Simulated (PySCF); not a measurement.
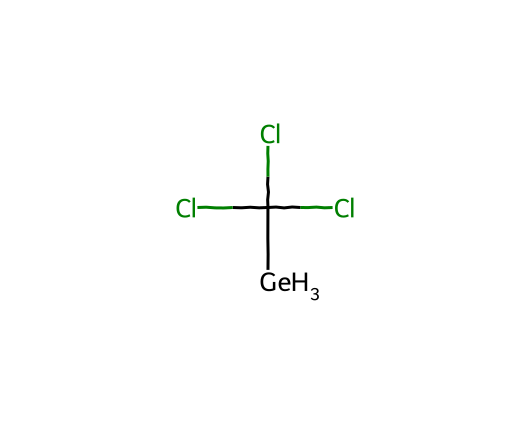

Structural formula above. Computed geometry: PBE0-D3(BJ)/def2-SVP optimisation. No frequency run is at hand to confirm it as a minimum.

Describe the 3D structure.

It has 8 atoms: 1 carbon, 3 hydrogen, 3 chlorine and 1 germanium (CH₃Cl₃Ge). Its SMILES string is `Cl[C](Cl)(Cl)[GeH3]`. Among its groups: C–Cl bond. The point group is C3v. Coordination: 1 C tetrahedral; 1 Ge tetrahedral.

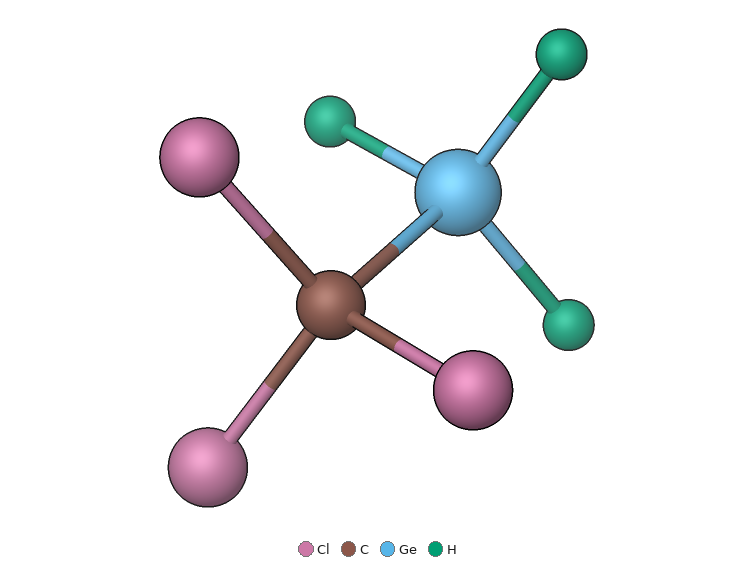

Time and hardware: the PBE0-D3(BJ)/def2-SVP geometry optimisation behind this (8 atoms in its input) needed 27 s on one thread (processor not recorded).
